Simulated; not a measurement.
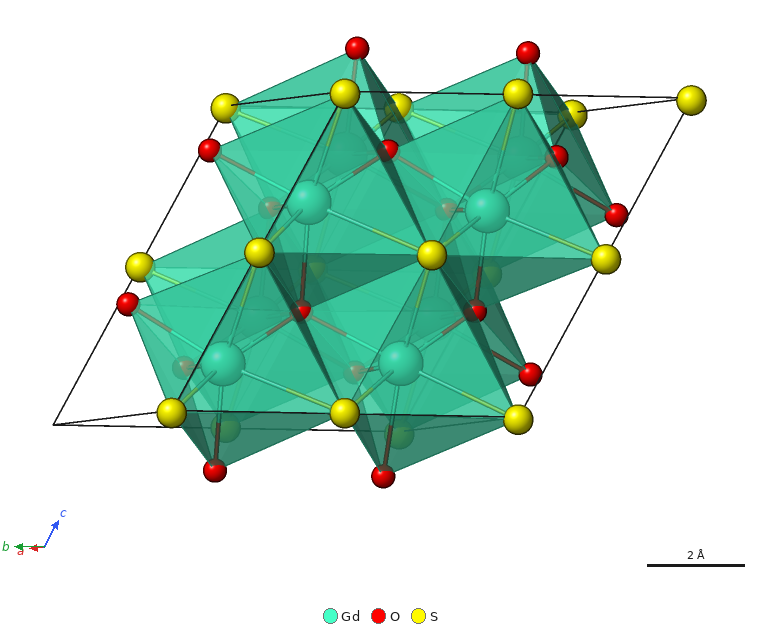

Figure 1. The structure as given in the input (polyhedral view of the cell of the calculation, seen at an oblique angle; polyhedra are completed across the faces of the cell). An atom can appear more than once, as a periodic image.

## Gd2SO2: geometry relaxation (part 1 of 3)

- system: Gd2SO2 (20 atoms in the cell)
- method: DFT PBE, scalar-relativistic, plane waves, PAW, spin-polarised

The structure was built on a prototype by a generator; it need not be a known phase. It belongs to a series of runs on one base structure; here: the perfect supercell shaken and relaxed. Figures and captions count atoms from 1; the log counts them from 0 in places.

### The input
```yaml
crystal:
  lattice:
    - [0.0, 0.0, -6.6910220042]
    - [3.8682210471, -6.6999553885, 0.0]
    - [-7.7364420943, 0.0, 0.0]
  atoms:
    - { symbol: Gd, position: [0.7190110173, 0.1686898554, 0.3367069843], spin: 7.48 }
    - { symbol: Gd, position: [0.7147601238, 0.6683227605, 0.3283228938], spin: 7.48 }
    - { symbol: Gd, position: [0.7229424785, 0.1682283835, 0.8396831713], spin: 7.48 }
    - { symbol: Gd, position: [0.7170475927, 0.6758502584, 0.841432378], spin: 7.48 }
    - { symbol: Gd, position: [0.2784775202, 0.3316923662, 0.174136742], spin: 7.48 }
    - { symbol: Gd, position: [0.289386792, 0.8358271386, 0.1631582522], spin: 7.48 }
    - { symbol: Gd, position: [0.2790233448, 0.3211245296, 0.6530955639], spin: 7.48 }
    - { symbol: Gd, position: [0.2851042946, 0.842044115, 0.6683588541], spin: 7.48 }
    - { symbol: O, position: [0.3595582773, 0.1756568338, 0.3451868984] }
    - { symbol: O, position: [0.3685749698, 0.6678388194, 0.3332911548] }
    - { symbol: O, position: [0.3833784427, 0.1733355321, 0.8282454472] }
    - { symbol: O, position: [0.3686632599, 0.6676106258, 0.8353353594] }
    - { symbol: O, position: [0.6333143122, 0.3362676359, 0.1616742837] }
    - { symbol: O, position: [0.6234695037, 0.8345414786, 0.1652752851] }
    - { symbol: O, position: [0.6305465761, 0.3266618563, 0.6711396615] }
    - { symbol: O, position: [0.6354843288, 0.8319509627, 0.6652081774] }
    - { symbol: S, position: [0.9928466718, -0.0022508175, 0.4939160909] }
    - { symbol: S, position: [0.9861163592, 0.5034903597, 0.4961641045] }
    - { symbol: S, position: [1.0035749197, -0.0035141343, 0.9922145896] }
    - { symbol: S, position: [0.9989565071, 0.5036893646, 1.0019540803] }
basis:
  ecutwfc: 420
  xc_grid: 2
kpoints:
  mp_grid: { grid: [2, 2, 2], shift: [0.0, 0.0, 0.0] }
hamiltonian:
  xc: pbe
scf:
  occupations: { method: gaussian, width: 0.02 }
  lower_state_search: "off"
output:
  forces: true
  stress: false
  eigenvalues: true
  populations: true
magnetization:
  spin_polarized: true
relax:
  adjacent_minimum: "off"
  f_tol: 0.03
  max_steps: 25
```

Hardware: 8 threads of Intel Xeon @ 2.50GHz (Skylake/Cascade Lake), 32 GiB of memory available, shared host.

Launch command:
```bash
dft run input.yaml --threads 8 --pin off --max-ram 14336MiB --backend cpu --events-out ev --progress --plain --runs-dir out
```

### Log
```
Gd: projections on atomic orbitals take those of the free atom [Kr 4d10] 4f7 5s2 5p6 5d1 6s2, of charge +0.00 (hamiltonian.pseudopotentials.projection_atoms); the dataset's partial waves leave at most 2.5e-4 of an orbital's norm unspanned inside its sphere
Engine: dft, x86_64-unknown-linux-gnu
Pseudopotentials: kind: paw
Pseudopotential: Gd, paw, valence charge 18, recommended cutoff 420 eV (normal), Gd.paw
Pseudopotential: O, paw, valence charge 6, recommended cutoff 420 eV (normal), O.paw
Pseudopotential: S, paw, valence charge 6, recommended cutoff 420 eV (normal), S.paw
Functional definition: PBE
  parameter kappa = 0.804
  parameter beta = 0.06672455060314922
  exchange = pbe_x(kappa = kappa, mu = beta*pi^2/3)
  correlation = pbe_c(beta = beta)
Crystal: 20 atoms, lattice volume = 346.821 Å³
Basis set: ecut = 420 eV, 6785 PW (Γ), exchange–correlation on 90×108×108 points (8 copies of the dense FFT grid, shifted against one another)
Bands: 166, of which v1, the nominal top of the filled ones, is band 108 counted from 1 (107 counted from 0)
Symmetry: 1 space group operations
Space group: P1 (ITA 1), of the structure as read, at distance tolerance 7.0e-5 Å
Magnetic group: BNS 1.1 (UNI 1), of the structure as read, at distance tolerance 7.0e-5 Å
k-points: 8
Non-local potential: Gd, projectors of the file, l = 0: 3, l = 1: 2, l = 2: 2, l = 3: 3
Non-local potential: O, projectors of the file, l = 0: 2, l = 1: 2, l = 2: 1
Non-local potential: S, projectors of the file, l = 0: 2, l = 1: 2, l = 2: 2
PAW form: soft (Blöchl's): semilocal exchange-correlation on the pseudo side does not see the compensation charge
PAW one-centre angular grid: Gd, 590 points (default); XC on 64 Gauss nodes
PAW one-centre angular grid: O, 110 points (default); XC on 64 Gauss nodes
PAW one-centre angular grid: S, 110 points (default); XC on 64 Gauss nodes
Initial density: superposition of atomic densities (chi_scale 0.1, normalization cell, long waves kept (reshape's long-wave potential 0.27 eV rms))
Starting moments: Σ|m| = 59.84 μB on 8 of 20 sites
Initial wavefunctions: pseudopotential atomic-orbital guess
Functional: x = pbe(κ = 0.804, μ = 0.2195149727645171), c = pbe(β = 0.06672455060314922)
SCF iter   1: F=—  HF=-82827.020341 eV  |F-HF|=—  |Δ(HF+E_count)|=         —  Δρ=2.09e-1 (↑2.09e-1 ↓2.01e-1)  dr2=4.36e1  dr2_m=1.26e2  M=56.000 μB ∫|m|=56.177 μB  β_m=1.00  ethr=3.10e-3  ⟨swp⟩=5.2  Hψ=8940  notcnv=0  defer=49
preconditioner: auto → Resta (q_TF=auto, 2.521 Å⁻¹)  ε∞=7.2  [insulator: Δε(μ)=0.196 eV  Ē_g=11.282 eV  σ=0.020 eV  W_gap=1.00  n_scr=94 (ndim 8)  ℏωp=28.2 eV  f_vac=0.000  D(μ)=0.00/eV (n_scr^D=0)  ε∞_Penn≈7.2]
spin=Collinear: Resta preconditioning applied to the charge; magnetization (m = ρ↑ − ρ↓) channel mixes plain (no charge-response kernel on spin).
SCF iter   2: F=—  HF=-82807.120285 eV  |F-HF|=—  |Δ(HF+E_count)|=    1.99e1  Δρ=4.98e-2 (↑2.87e-2 ↓4.98e-2)  dr2=7.82e0  dr2_m=3.85e0  M=56.000 μB ∫|m|=56.095 μB  β_m=1.00  ethr=3.10e-3  ⟨swp⟩=3.0  Hψ=5866  notcnv=0  defer=387
SCF iter   3: F=—  HF=-82821.621760 eV  |F-HF|=—  |Δ(HF+E_count)|=    1.45e1  Δρ=1.40e-2 (↑1.40e-2 ↓1.27e-2)  dr2=3.98e0  dr2_m=2.28e-2  M=56.000 μB ∫|m|=56.001 μB  β_m=1.00  ethr=3.10e-3  ⟨swp⟩=2.5  Hψ=4797  notcnv=0  defer=390
SCF iter   4: F=—  HF=-82835.274751 eV  |F-HF|=—  |Δ(HF+E_count)|=    1.37e1  Δρ=5.36e-3 (↑5.36e-3 ↓4.59e-3)  dr2=5.90e-1  dr2_m=5.51e-3  M=56.000 μB ∫|m|=56.000 μB  β_m=1.00  ethr=1.84e-3  ⟨swp⟩=3.6  Hψ=4739  notcnv=0  defer=388
SCF iter   5: F=—  HF=-82841.897085 eV  |F-HF|=—  |Δ(HF+E_count)|=    6.62e0  Δρ=4.15e-3 (↑4.15e-3 ↓3.39e-3)  dr2=1.76e-1  dr2_m=6.74e-3  M=56.000 μB ∫|m|=56.002 μB  β_m=0.30  ethr=2.73e-4  ⟨swp⟩=3.3  Hψ=5747  notcnv=0  defer=400
Mixer restart at iter 5: flushing history
spin-set hold released at iteration 5 (site moments contracting): the magnetisation degrees of freedom join the quasi-Newton model from the next iteration; the mixer history was flushed
SCF iter   6: F=—  HF=-82844.930462 eV  |F-HF|=—  |Δ(HF+E_count)|=    3.03e0  Δρ=3.07e-3 (↑3.07e-3 ↓2.49e-3)  dr2=1.03e-1  dr2_m=4.19e-3  M=56.000 μB ∫|m|=56.003 μB  β_m=0.65  ethr=8.17e-5  ⟨swp⟩=2.5  Hψ=5071  notcnv=0  defer=400
SCF iter   7: F=—  HF=-82847.939959 eV  |F-HF|=—  |Δ(HF+E_count)|=    3.01e0  Δρ=1.92e-3 (↑1.92e-3 ↓1.15e-3)  dr2=3.58e-2  dr2_m=2.56e-3  M=56.000 μB ∫|m|=56.021 μB  β_m=0.62  ethr=4.78e-5  ⟨swp⟩=4.0  Hψ=5633  notcnv=0  defer=400
SCF iter   8: F=—  HF=-82847.935855 eV  |F-HF|=—  |Δ(HF+E_count)|=   4.10e-3  Δρ=8.38e-4 (↑6.87e-4 ↓8.38e-4)  dr2=1.19e-2  dr2_m=4.60e-4  M=56.000 μB ∫|m|=56.013 μB  β_m=0.64  ethr=1.66e-5  ⟨swp⟩=3.0  Hψ=5035  notcnv=0  defer=400
SCF iter   9: F=—  HF=-82847.936915 eV  |F-HF|=—  |Δ(HF+E_count)|=   1.06e-3  Δρ=3.97e-4 (↑3.65e-4 ↓3.97e-4)  dr2=4.63e-3  dr2_m=9.75e-5  M=56.000 μB ∫|m|=56.017 μB  β_m=0.82  ethr=5.52e-6  ⟨swp⟩=2.3  Hψ=4310  notcnv=0  defer=400
SCF iter  10: F=—  HF=-82847.938817 eV  |F-HF|=—  |Δ(HF+E_count)|=   1.90e-3  Δρ=3.92e-4 (↑3.92e-4 ↓2.98e-4)  dr2=2.03e-3  dr2_m=4.38e-5  M=56.000 μB ∫|m|=56.019 μB  β_m=0.72  ethr=2.15e-6  ⟨swp⟩=2.0  Hψ=3881  notcnv=0  defer=400
SCF iter  11: F=—  HF=-82847.939112 eV  |F-HF|=—  |Δ(HF+E_count)|=   2.95e-4  Δρ=8.34e-5 (↑8.34e-5 ↓7.88e-5)  dr2=2.07e-4  dr2_m=4.95e-7  M=56.000 μB ∫|m|=56.019 μB  β_m=0.78  ethr=9.42e-7  ⟨swp⟩=2.1  Hψ=3944  notcnv=0  defer=400
SCF iter  12: F=—  HF=-82847.939242 eV  |F-HF|=—  |Δ(HF+E_count)|=   1.29e-4  Δρ=2.47e-5 (↑2.47e-5 ↓2.44e-5)  dr2=1.06e-5  dr2_m=2.34e-7  M=56.000 μB ∫|m|=56.019 μB  β_m=0.84  ethr=9.58e-8  ⟨swp⟩=2.0  Hψ=3597  notcnv=0  defer=400
SCF iter  13: F=-82847.939247 eV  HF=-82847.939248 eV  |F-HF|=1.83e-6  |Δ(HF+E_count)|=   6.84e-6  Δρ=1.75e-5 (↑1.68e-5 ↓1.75e-5)  dr2=3.18e-6  dr2_m=5.31e-8  M=56.000 μB ∫|m|=56.019 μB  ethr=4.92e-9  ⟨swp⟩=13.4  Hψ=14125  notcnv=0
SCF 1 converged in 13 iterations: F = -82847.939247 eV  dr2 = 3.18e-6
  greatest PAW one-centre occupation: 0.999 electrons in one spin orbital (limit 2), on the Gd atom at site 2 (counted from 0), in its partial waves of l = 0
relax step   1: F+E_penalty+E_count = -82847.93924652 eV  Δ(F+E_penalty+E_count) = +0.000e0 eV  max|allowed force component| = 1.452e0 eV/Å  Δτ_max = 0.0000 Å  (13 SCF iters, dr2 threshold 2.25e-5 eV, accepted)
Initial density: handed on by an earlier stage of this run
Starting moments: Σ|m| = 59.84 μB on 8 of 20 sites; this step starts from the density that it was given
Initial wavefunctions: those handed on with the density
iter 1 solved again at ethr=3.64e-4 eV; its pass at ethr=3.10e-3 eV (dr2=7.87e-1 eV) is discarded
SCF iter   1: F=—  HF=-82843.278377 eV  |F-HF|=—  |Δ(HF+E_count)|=         —  Δρ=7.08e-2 (↑5.98e-2 ↓7.08e-2)  dr2=7.90e-1  dr2_m=1.34e1  M=56.000 μB ∫|m|=56.050 μB  β_m=0.30  ethr=3.64e-4  ⟨swp⟩=1.1  Hψ=10547  notcnv=0  defer=379
preconditioner: auto → Resta (q_TF=auto, 2.521 Å⁻¹)  ε∞=6.3  [insulator: Δε(μ)=2.010 eV  Ē_g=12.229 eV  σ=0.020 eV  W_gap=1.00  n_scr=94 (ndim 8)  ℏωp=28.2 eV  f_vac=0.028  D(μ)=0.00/eV (n_scr^D=0)  ε∞_Penn≈6.3]
spin=Collinear: Resta preconditioning applied to the charge; magnetization (m = ρ↑ − ρ↓) channel mixes plain (no charge-response kernel on spin).
SCF iter   2: F=—  HF=-82845.516988 eV  |F-HF|=—  |Δ(HF+E_count)|=    2.24e0  Δρ=5.10e-2 (↑4.32e-2 ↓5.10e-2)  dr2=2.92e-1  dr2_m=7.00e0  M=56.000 μB ∫|m|=56.041 μB  β_m=0.65  ethr=3.64e-4  ⟨swp⟩=2.4  Hψ=4550  notcnv=0  defer=379
SCF iter   3: F=—  HF=-82848.154278 eV  |F-HF|=—  |Δ(HF+E_count)|=    2.64e0  Δρ=4.93e-3 (↑4.93e-3 ↓4.72e-3)  dr2=2.52e-1  dr2_m=7.31e-3  M=56.000 μB ∫|m|=56.020 μB  β_m=0.55  ethr=1.35e-4  ⟨swp⟩=3.3  Hψ=4942  notcnv=0  defer=396
SCF iter   4: F=—  HF=-82848.104556 eV  |F-HF|=—  |Δ(HF+E_count)|=   4.97e-2  Δρ=7.43e-4 (↑5.41e-4 ↓7.43e-4)  dr2=2.07e-3  dr2_m=6.66e-4  M=56.000 μB ∫|m|=56.020 μB  β_m=0.73  ethr=1.17e-4  ⟨swp⟩=2.9  Hψ=4481  notcnv=0  defer=396
SCF iter   5: F=—  HF=-82848.103909 eV  |F-HF|=—  |Δ(HF+E_count)|=   6.47e-4  Δρ=2.91e-4 (↑2.91e-4 ↓2.87e-4)  dr2=8.46e-4  dr2_m=4.54e-5  M=56.000 μB ∫|m|=56.017 μB  β_m=0.71  ethr=9.60e-7  ⟨swp⟩=2.1  Hψ=4899  notcnv=0  defer=400
SCF iter   6: F=—  HF=-82848.103785 eV  |F-HF|=—  |Δ(HF+E_count)|=   1.24e-4  Δρ=1.58e-4 (↑1.56e-4 ↓1.58e-4)  dr2=3.02e-4  dr2_m=7.70e-6  M=56.000 μB ∫|m|=56.018 μB  β_m=0.60  ethr=3.92e-7  ⟨swp⟩=2.1  Hψ=4430  notcnv=0  defer=400
SCF iter   7: F=-82848.103671 eV  HF=-82848.103714 eV  |F-HF|=4.32e-5  |Δ(HF+E_count)|=   7.02e-5  Δρ=6.60e-5 (↑6.60e-5 ↓6.52e-5)  dr2=5.69e-5  dr2_m=1.94e-6  M=56.000 μB ∫|m|=56.018 μB  ethr=4.63e-8  ⟨swp⟩=11.8  Hψ=12920  notcnv=0
SCF 2 converged in 7 iterations: F = -82848.103671 eV  dr2 = 5.69e-5
  greatest PAW one-centre occupation: 0.999 electrons in one spin orbital (limit 2), on the Gd atom at site 7 (counted from 0), in its partial waves of l = 0
relax step   2: F+E_penalty+E_count = -82848.10367123 eV  Δ(F+E_penalty+E_count) = -1.644e-1 eV  max|allowed force component| = 1.048e0 eV/Å  Δτ_max = 0.1980 Å  (7 SCF iters, dr2 threshold 1.00e-4 eV, accepted)
SCF iter   1: F=—  HF=-82846.818905 eV  |F-HF|=—  |Δ(HF+E_count)|=         —  Δρ=4.17e-2 (↑3.50e-2 ↓4.17e-2)  dr2=2.29e-1  dr2_m=4.62e0  M=56.000 μB ∫|m|=56.022 μB  β_m=0.30  ethr=1.01e-3  ⟨swp⟩=4.4  Hψ=6733  notcnv=0  defer=390
preconditioner: auto → Resta (q_TF=auto, 2.521 Å⁻¹)  ε∞=6.3  [insulator: Δε(μ)=1.992 eV  Ē_g=12.264 eV  σ=0.020 eV  W_gap=1.00  n_scr=94 (ndim 8)  ℏωp=28.2 eV  f_vac=0.025  D(μ)=0.00/eV (n_scr^D=0)  ε∞_Penn≈6.3]
spin=Collinear: Resta preconditioning applied to the charge; magnetization (m = ρ↑ − ρ↓) channel mixes plain (no charge-response kernel on spin).
SCF iter   2: F=—  HF=-82847.578816 eV  |F-HF|=—  |Δ(HF+E_count)|=   7.60e-1  Δρ=3.00e-2 (↑2.53e-2 ↓3.00e-2)  dr2=9.12e-2  dr2_m=2.42e0  M=56.000 μB ∫|m|=56.020 μB  β_m=0.65  ethr=1.06e-4  ⟨swp⟩=2.1  Hψ=5314  notcnv=0  defer=404
SCF iter   3: F=—  HF=-82848.472675 eV  |F-HF|=—  |Δ(HF+E_count)|=   8.94e-1  Δρ=2.25e-3 (↑2.25e-3 ↓2.13e-3)  dr2=5.05e-2  dr2_m=1.58e-3  M=56.000 μB ∫|m|=56.016 μB  β_m=0.57  ethr=4.22e-5  ⟨swp⟩=3.1  Hψ=4909  notcnv=0  defer=404
SCF iter   4: F=—  HF=-82848.461822 eV  |F-HF|=—  |Δ(HF+E_count)|=   1.09e-2  Δρ=4.12e-4 (↑2.85e-4 ↓4.12e-4)  dr2=6.07e-4  dr2_m=1.95e-4  M=56.000 μB ∫|m|=56.013 μB  β_m=0.73  ethr=2.34e-5  ⟨swp⟩=2.9  Hψ=4282  notcnv=0  defer=404
SCF iter   5: F=—  HF=-82848.461607 eV  |F-HF|=—  |Δ(HF+E_count)|=   2.15e-4  Δρ=1.15e-4 (↑1.07e-4 ↓1.15e-4)  dr2=1.12e-4  dr2_m=1.20e-5  M=56.000 μB ∫|m|=56.013 μB  β_m=0.80  ethr=2.81e-7  ⟨swp⟩=2.1  Hψ=4485  notcnv=0  defer=404
SCF iter   6: F=—  HF=-82848.461636 eV  |F-HF|=—  |Δ(HF+E_count)|=   2.93e-5  Δρ=9.22e-5 (↑9.22e-5 ↓9.09e-5)  dr2=1.05e-4  dr2_m=8.62e-7  M=56.000 μB ∫|m|=56.012 μB  β_m=0.62  ethr=5.16e-8  ⟨swp⟩=2.0  Hψ=4458  notcnv=0  defer=404
SCF iter   7: F=-82848.461600 eV  HF=-82848.461598 eV  |F-HF|=1.98e-6  |Δ(HF+E_count)|=   3.79e-5  Δρ=2.05e-5 (↑1.77e-5 ↓2.05e-5)  dr2=6.29e-6  dr2_m=2.24e-7  M=56.000 μB ∫|m|=56.012 μB  ethr=3.18e-8  ⟨swp⟩=10.8  Hψ=13244  notcnv=0
SCF 3 converged in 7 iterations: F = -82848.461600 eV  dr2 = 6.29e-6
  greatest PAW one-centre occupation: 0.999 electrons in one spin orbital (limit 2), on the Gd atom at site 6 (counted from 0), in its partial waves of l = 0
relax step   3: F+E_penalty+E_count = -82848.46160003 eV  Δ(F+E_penalty+E_count) = -3.579e-1 eV  max|allowed force component| = 1.917e-2 eV/Å  Δτ_max = 0.1000 Å  (7 SCF iters, dr2 threshold 6.86e-5 eV, accepted)
iter 1 solved again at ethr=2.91e-9 eV; its pass at ethr=3.10e-3 eV (dr2=6.30e-6 eV) is discarded
SCF iter   1: F=—  HF=-82848.461598 eV  |F-HF|=—  |Δ(HF+E_count)|=         —  Δρ=2.05e-5 (↑1.77e-5 ↓2.05e-5)  dr2=6.30e-6  dr2_m=2.25e-7  M=56.000 μB ∫|m|=56.012 μB  β_m=0.30  ethr=2.91e-9  ⟨swp⟩=1.0  Hψ=6240  notcnv=0
preconditioner: auto → Resta (q_TF=auto, 2.521 Å⁻¹)  ε∞=6.3  [insulator: Δε(μ)=2.012 eV  Ē_g=12.259 eV  σ=0.020 eV  W_gap=1.00  n_scr=94 (ndim 8)  ℏωp=28.2 eV  f_vac=0.026  D(μ)=0.00/eV (n_scr^D=0)  ε∞_Penn≈6.3]
spin=Collinear: Resta preconditioning applied to the charge; magnetization (m = ρ↑ − ρ↓) channel mixes plain (no charge-response kernel on spin).
SCF iter   2: F=—  HF=-82848.461599 eV  |F-HF|=—  |Δ(HF+E_count)|=   9.91e-7  Δρ=1.60e-5 (↑1.41e-5 ↓1.60e-5)  dr2=4.15e-6  dr2_m=1.34e-7  M=56.000 μB ∫|m|=56.012 μB  β_m=0.65  ethr=2.91e-9  ⟨swp⟩=1.0  Hψ=2252  notcnv=0
SCF iter   3: F=—  HF=-82848.461602 eV  |F-HF|=—  |Δ(HF+E_count)|=   2.58e-6  Δρ=7.35e-6 (↑6.83e-6 ↓7.35e-6)  dr2=7.62e-7  dr2_m=2.23e-9  M=56.000 μB ∫|m|=56.012 μB  β_m=0.57  ethr=1.92e-9  ⟨swp⟩=2.5  Hψ=3642  notcnv=0
SCF iter   4: F=-82848.461602 eV  HF=-82848.461602 eV  |F-HF|=2.04e-8  |Δ(HF+E_count)|=   5.17e-8  Δρ=2.08e-6 (↑1.98e-6 ↓2.08e-6)  dr2=7.04e-8  dr2_m=1.85e-9  M=56.000 μB ∫|m|=56.012 μB  ethr=4.63e-11  ⟨swp⟩=5.1  Hψ=10595  notcnv=0
SCF 4 converged in 4 iterations: F = -82848.461602 eV  dr2 = 7.04e-8
relax step   4: F+E_penalty+E_count = -82848.46160170 eV  Δ(F+E_penalty+E_count) = -1.665e-6 eV  max|allowed force component| = 1.917e-2 eV/Å  Δτ_max = 0.0000 Å  (4 SCF iters, accepted)
```

The PBE relaxation behind this (20 atoms in its input) took 43 s (wall time) on 8 threads of Intel Xeon Platinum 8259CL (Skylake/Cascade Lake). The machine was shared, and the program was a development build.
